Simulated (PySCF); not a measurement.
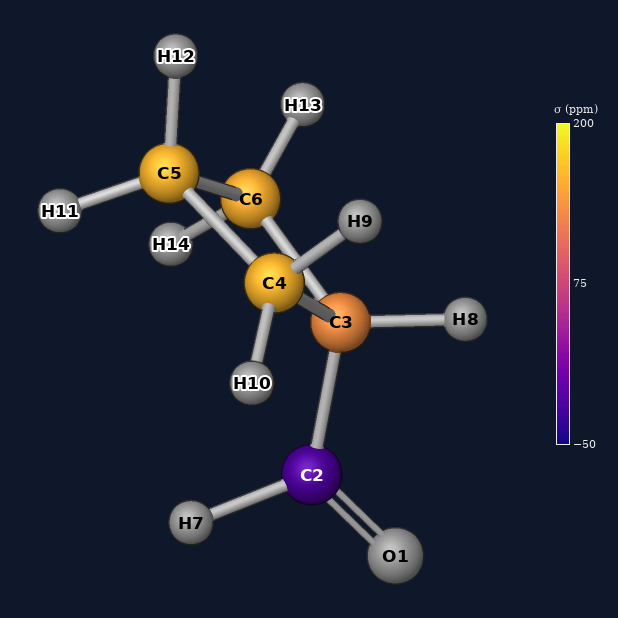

Atoms are coloured by their isotropic NMR shieldings (C only, the others grey). Geometry: a distorted geometry made from a computed GFN2-xTB structure, not a minimum. Level of theory: GIAO PBE0/pcSseg-1 NMR shielding, non-relativistic, gas phase (PySCF 2.14.0).

> Which C atom is the most shielded (lowest chemical shift)?

C4 (161.6 ppm).

> Which C atom is the least shielded (highest chemical shift)?

C2 (−14.9 ppm).

> How wide is the range of C shifts?

176.5 ppm.

List the isotropic NMR shieldings of the C atoms.

| atom | σ (ppm) |
| --- | --- |
| C2 | −14.9 |
| C3 | 134.5 |
| C4 | 161.6 |
| C5 | 161.3 |
| C6 | 157.9 |

Time and hardware: the PBE0/pcSseg-1 NMR shielding run behind this (14 atoms in its input) took 14 s of wall time on one thread (processor not recorded).
